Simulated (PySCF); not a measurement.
The calculation's input:

```
# N#CC#[Si]
import pyscf.grad
from pyscf import gto, dft

mol = gto.M(
    atom='C -2.094017 2.480371 0.903919; C -0.945708 1.790629 0.789407; N -3.101708 3.086192 1.005693; Si 0.502738 0.918126 0.644340',
    verbose=3,
    basis='def2-tzvpd',
    charge=0,
    spin=1,
    max_memory=3720,
)

mf = dft.UKS(mol, xc='pbe0')
mf = mf.density_fit(auxbasis='def2-universal-jkfit')
mf.grids.level = 3
mf.max_cycle = 100
mf.conv_tol = 1e-09
mf.kernel()
if not mf.converged:
    mf = mf.newton().run(mf.mo_coeff, mf.mo_occ)
for _ in range(3):
    mo, _, stable, _ = mf.stability(return_status=True)
    if stable:
        break
    mf.kernel(mf.make_rdm1(mo, mf.mo_occ))

e_tot = mf.e_tot
print('E = %.10f Eh' % e_tot)
grad = mf.Gradients().kernel()
mf.analyze()
```

Command:

```sh
OMP_NUM_THREADS=2 python input.py
```

Geometry: PBE0-D3(BJ)/pcseg-1.

Theory: Gaussian-basis quantum chemistry of an isolated molecule with PySCF, energy and nuclear gradient, functional PBE0 (PySCF 2.14.0).

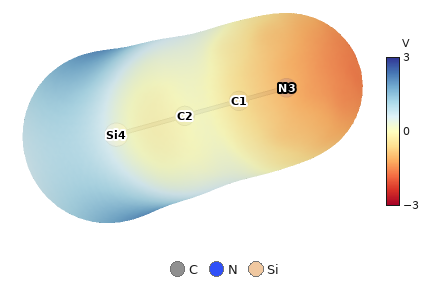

C$_{2}$NSi (doublet). The electrostatic potential painted on the density surface at 0.002 e/bohr³, seen at a tilt; the colour scale runs from red (negative) to blue (positive).

**Where is the surface potential most negative and most positive?**

The most negative region (about −1.6 V, or −37 kcal/mol for a unit charge) lies over N3, the most positive (about +2.0 V, or +46 kcal/mol for a unit charge) over Si4. N3 is a likely acceptor of a hydrogen bond.

**What dipole moment does the calculation give?**

Its dipole moment is 3.99 D.

Timing: the PySCF run behind this (4 atoms in its input) took 92 s on 2 threads of Arm Neoverse V2. The host was shared with other jobs.
